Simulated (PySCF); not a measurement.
# Single-point calculation, with input and output: PNH4

- system: PNH4, SMILES N=[PH3]
- method: MP2/STO-6G, RHF (PySCF 2.14.0)

The geometry comes from this level: GFN2-xTB.

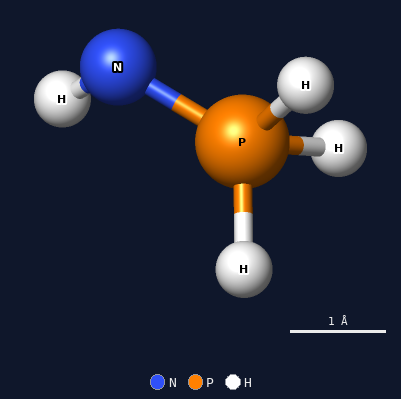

Figure 1. The input geometry (ball-and-stick view, seen at a tilt). Bond lengths as drawn: H–N 1.01 Å, H–P 1.38 to 1.40 Å and N–P 1.54 Å.

Input file (input.py)
```python
# N=[PH3]
from pyscf import gto, mp

mol = gto.M(
    atom='''
N      1.161142    -1.346638     1.640471
P     -0.296252     0.425283    -0.154088
H      1.956358    -2.871004     0.819669
H     -2.456039    -0.339338    -1.476386
H      0.879252     1.759014    -2.113319
H     -1.244479     2.372683     1.283653
''',
    max_memory=1860,
    spin=0,
    basis='sto-6g',
    verbose=4,
    unit='bohr',
)

calc0 = mol.RHF()
calc0.conv_tol = 1e-10
calc0.kernel()
if not calc0.converged:
    calc0 = calc0.newton().run(calc0.mo_coeff, calc0.mo_occ)

pt = mp.MP2(calc0, frozen=6).run()
e_final = pt.e_tot
print('E(%s) = %.9f' % ('MP2', e_final))
```

Run as:
```bash
OMP_NUM_THREADS=1 python input.py
```

Log
```
PySCF version 2.14.0

[INPUT] num. atoms = 6
[INPUT] num. electrons = 26
[INPUT] charge = 0
[INPUT] spin (= nelec alpha-beta = 2S) = 0
[INPUT] symmetry False subgroup None
[INPUT] Mole.unit = bohr
[INPUT] Symbol           X                Y                Z      unit          X                Y                Z       unit  Magmom
[INPUT]  1 N      0.614449885042  -0.712610140959   0.868099868375 AA    1.161142000000  -1.346638000000   1.640471000000 Bohr   0.0
[INPUT]  2 P     -0.156769807089   0.225050071792  -0.081539858076 AA   -0.296252000000   0.425283000000  -0.154088000000 Bohr   0.0
[INPUT]  3 H      1.035260070001  -1.519269889260   0.433750155298 AA    1.956358000000  -2.871004000000   0.819669000000 Bohr   0.0
[INPUT]  4 H     -1.299679867931  -0.179569936399  -0.781269825721 AA   -2.456039000000  -0.339338000000  -1.476386000000 Bohr   0.0
[INPUT]  5 H      0.465280121056   0.930830122489  -1.118320254204 AA    0.879252000000   1.759014000000  -2.113319000000 Bohr   0.0
[INPUT]  6 H     -0.658549926269   1.255569772337   0.679279914329 AA   -1.244479000000   2.372683000000   1.283653000000 Bohr   0.0

nuclear repulsion = 66.1910153189174
number of shells = 12
number of NR pGTOs = 108
number of NR cGTOs = 18
basis = sto-6g
ecp = {}

******** <class 'pyscf.scf.hf.RHF'> ********
method = RHF
initial guess = minao
damping factor = 0
level_shift factor = 0
DIIS = <class 'pyscf.scf.diis.CDIIS'>
diis_start_cycle = 1
diis_space = 8
diis_damp = 0
SCF conv_tol = 1e-10
SCF conv_tol_grad = None
SCF max_cycles = 50
direct_scf = True
direct_scf_tol = 1e-13
Set gradient conv threshold to 1e-05
Initial guess from minao.
init E= -396.22610869988
  HOMO = -0.223274743481109  LUMO = 0.328690549986994  gap/eV = 15.01974
cycle= 1 E= -395.874657845111  delta_E= 0.351  |g|= 0.506  |ddm|= 2.88
  HOMO = -0.0743281391814197  LUMO = 0.418072073555502  gap/eV = 13.39889
cycle= 2 E= -395.950910179523  delta_E= -0.0763  |g|= 0.237  |ddm|= 1.27
  HOMO = -0.208441766117453  LUMO = 0.437413357069403  gap/eV = 17.57461
cycle= 3 E= -395.971181218152  delta_E= -0.0203  |g|= 0.0271  |ddm|= 0.441
  HOMO = -0.215175693397743  LUMO = 0.439282240372301  gap/eV = 17.80871
cycle= 4 E= -395.97174670505  delta_E= -0.000565  |g|= 0.00647  |ddm|= 0.0889
  HOMO = -0.214427099365653  LUMO = 0.439943446316504  gap/eV = 17.80633
cycle= 5 E= -395.971794133356  delta_E= -4.74e-05  |g|= 0.00129  |ddm|= 0.0343
  HOMO = -0.215037977621334  LUMO = 0.440044537734816  gap/eV = 17.82570
cycle= 6 E= -395.971796029614  delta_E= -1.9e-06  |g|= 0.000316  |ddm|= 0.00667
  HOMO = -0.215114379058475  LUMO = 0.440055214204495  gap/eV = 17.82807
cycle= 7 E= -395.971796145859  delta_E= -1.16e-07  |g|= 4.18e-05  |ddm|= 0.00189
  HOMO = -0.21511687272815  LUMO = 0.440058001506615  gap/eV = 17.82822
cycle= 8 E= -395.971796147038  delta_E= -1.18e-09  |g|= 4.95e-06  |ddm|= 0.000148
  HOMO = -0.21511778267298  LUMO = 0.440058139911636  gap/eV = 17.82824
cycle= 9 E= -395.971796147058  delta_E= -2.02e-11  |g|= 9.28e-07  |ddm|= 1.78e-05
  HOMO = -0.215118032249973  LUMO = 0.440058236403298  gap/eV = 17.82825
```

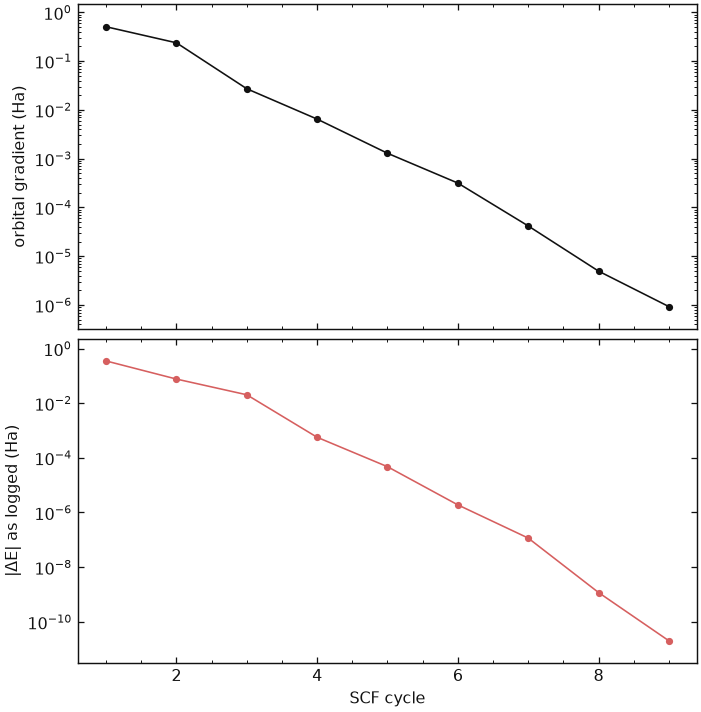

Figure 2. Convergence of the self-consistent field: orbital gradient and size of the energy change against the SCF cycle. The residual falls at every step.

```
Extra cycle  E= -395.971796147058  delta_E= -3.98e-13  |g|= 3.06e-07  |ddm|= 2.02e-06
converged SCF energy = -395.971796147058

******** <class 'pyscf.mp.mp2.RMP2'> ********
nocc = 7, nmo = 12
frozen orbitals 6
E(RMP2) = -396.064003708462  E_corr = -0.0922075614037047
E(SCS-RMP2) = -396.072015528715  E_corr = -0.100219381656775
E_corr(same-spin) = -0.0120342600319282
E_corr(oppo-spin) = -0.0801733013717766
E(MP2) = -396.064003708
```

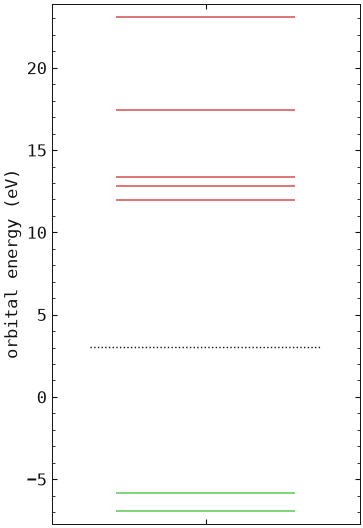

Figure 3. Orbital energies near the frontier (SCF reference); the dotted line parts filled from empty levels, and levels within 0.02 eV of each other stand side by side. Highest filled −5.85 eV, lowest empty 11.97 eV, 17.82 eV apart.

Summary

| quantity | value |
| --- | --- |
| outcome | converged |
| total energy | −396.064004 hartree |
| SCF energy | −395.971796 hartree |
| correlation energy | −0.092208 hartree |
| basis functions | 18 |
| HOMO of the SCF reference | −5.85 eV |
| LUMO of the SCF reference | 11.97 eV |
| hardware | 1 thread of Arm Neoverse V1, 24 GiB of memory available, shared host |
| wall time | 0.92 s |
| peak memory | 0.12 GiB |
